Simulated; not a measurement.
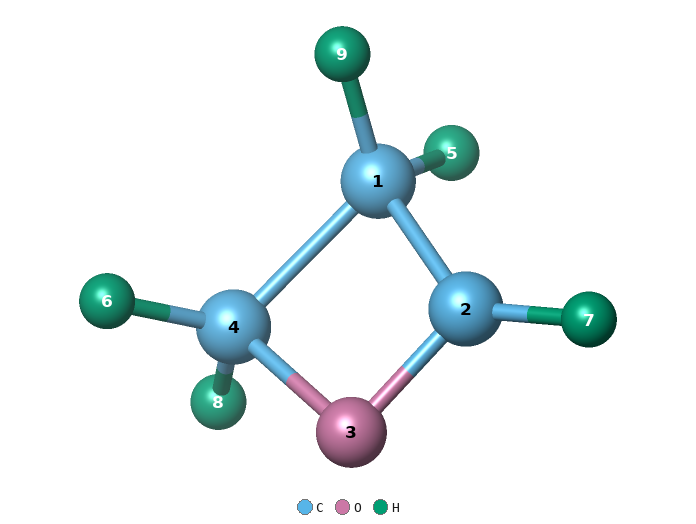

State: charge +1, singlet. The computed structure is the end point of a PBE0-D4/def2-TZVP optimisation. No frequency run is at hand to confirm it as a minimum.

Which atoms are bonded, and how long are the bonds?

| bond | length (Å) |
| --- | --- |
| C1–C2 | 1.464 |
| C1–C4 | 1.538 |
| C1–H5 | 1.095 |
| C1–H9 | 1.095 |
| C2–O3 | 1.260 |
| C2–H7 | 1.091 |
| O3–C4 | 1.508 |
| C4–H6 | 1.087 |
| C4–H8 | 1.087 |

Timing: a run of the PBE0-D4/def2-TZVP calculation behind this (9 atoms in its input) took 31 s (wall time) on 2 threads of Intel Xeon Platinum 8259CL. The host was shared with other jobs. The program was a development build.
